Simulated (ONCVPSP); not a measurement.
**At: pseudopotential generation**

Astatine (At, Z = 85), core [Xe] 4f14 5d10, reference valence 6s2 6p4.5 (an ion of charge +0.5), valence charge 7. Level asked for: ONCV potential, PBE, scalar-relativistic, made with ONCVPSP 4.0.1.

### Outcome

- outcome: ended with an error
- hardware: 1 CPU thread, shared host

### What went wrong

The generator stopped with the message “ERROR pspot: first pseudo wave function has node, program will stop”. In words: the optimised pseudo-wave of the first projector has a node, so the radial equation cannot be inverted for a potential. It was at work on the s channel when it stopped.

### Input file
```
# ATOM AND REFERENCE CONFIGURATION
# atsym  z   nc   nv     iexc    psfile
  At 85.00   13    2        4      upf
#
#   n    l    f
    1    0    2.00
    2    0    2.00
    2    1    6.00
    3    0    2.00
    3    1    6.00
    3    2   10.00
    4    0    2.00
    4    1    6.00
    4    2   10.00
    4    3   14.00
    5    0    2.00
    5    1    6.00
    5    2   10.00
    6    0    2.00
    6    1    4.50
#
# PSEUDOPOTENTIAL AND OPTIMIZATION
# lmax
    2
#
#   l,   rc,      ep,       ncon, nbas, qcut
    0    1.40    0.00    3    7    5.20
    1    2.25    0.00    5    8    3.50
    2    2.25    0.16    4    7    4.80
#
# LOCAL POTENTIAL
# lloc, lpopt,  rc(5),   dvloc0
    4    5    1.35    4.00
#
# VANDERBILT-KLEINMAN-BYLANDER PROJECTORs
# l, nproj, debl
    0    2    2.80
    1    2    1.50
    2    3    0.50
#
# MODEL CORE CHARGE
# icmod, fcfact, rcfact
    0    0.00    0.00
#
# LOG DERIVATIVE ANALYSIS
# epsh1, epsh2, depsh
   -2.00    5.00    0.02
#
# OUTPUT GRID
# rlmax, drl
    6.00    0.01
#
# TEST CONFIGURATIONS
# ncnf
    4
# nvcnf
#   n    l    f
    2
    6    0    2.00
    6    1    5.00
#
    2
    6    0    2.00
    6    1    4.00
#
    2
    6    0    2.00
    6    1    3.00
#
    2
    6    0    2.00
    6    1    2.00
#
```

Command:
```bash
oncvpsp.x < At.dat > At.out
```

### The program's output (extracts)
```
ONCVPSP  (Optimized Norm-Conservinng Vanderbilt PSeudopotential)
scalar-relativistic version 4.0.1

#   n    l    f        energy (Ha)
    1    0    2.00    -3.5260684E+03
    2    0    2.00    -6.3935987E+02
    2    1    6.00    -5.4358942E+02
    3    0    2.00    -1.5611697E+02
    3    1    6.00    -1.2895708E+02
    3    2   10.00    -1.0257925E+02
    4    0    2.00    -3.6892921E+01
    4    1    6.00    -2.8001790E+01
    4    2   10.00    -1.8118805E+01
    4    3   14.00    -7.3072677E+00
    5    0    2.00    -7.0141380E+00
    5    1    6.00    -4.4527514E+00
    5    2   10.00    -1.6149911E+00
    6    0    2.00    -8.6333864E-01
    6    1    4.50    -3.8407170E-01

Reference configufation results
  iterations    25
  all-electron total energy (Ha)   -2.28677687D+04

Begin loop to  construct optimized pseudo wave functions
and semi-local pseudopoentials for all angular momenta

   Wellstate for l =  0  n =  8
     eigenvalue =   1.9367
     asymptotic potential =   2.4367
     half-point radius =  3.6469

Calculating optimized projector #   1

 for l=   0

    Fraction of norm inside rc  0.177232
    Optimizing pswf for qcut=   5.19 a_B^-1,  ecut=  13.47 Ha
    Residual kinetic energy error=  3.53D-04 Ha
 ERROR pspot:  first pseudo wave function has node,          program will stop
 ERROR pspot: try changing psp parameters for this l
```

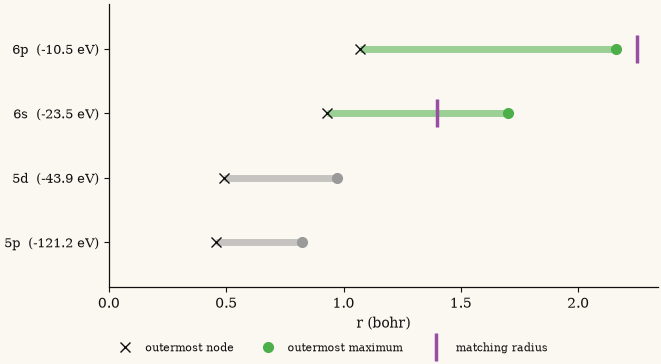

Fig. 1: Outer shells of the all-electron reference atom: each bar runs from the outermost node (or the nucleus) to the outermost maximum of u(r); the tick is the radius chosen for the pseudo-wave. Shells without a tick have no pseudo-wave of their own. Levels, nodes and maxima are from ld1.x, scalar-relativistic.

- Radii against the shells: 6s: 1.40 bohr, between node and maximum; 6p: 2.25 bohr, outside the maximum.

Cost: the ONCVPSP run behind this lasted 0.45 s of wall time on one thread (processor not recorded).
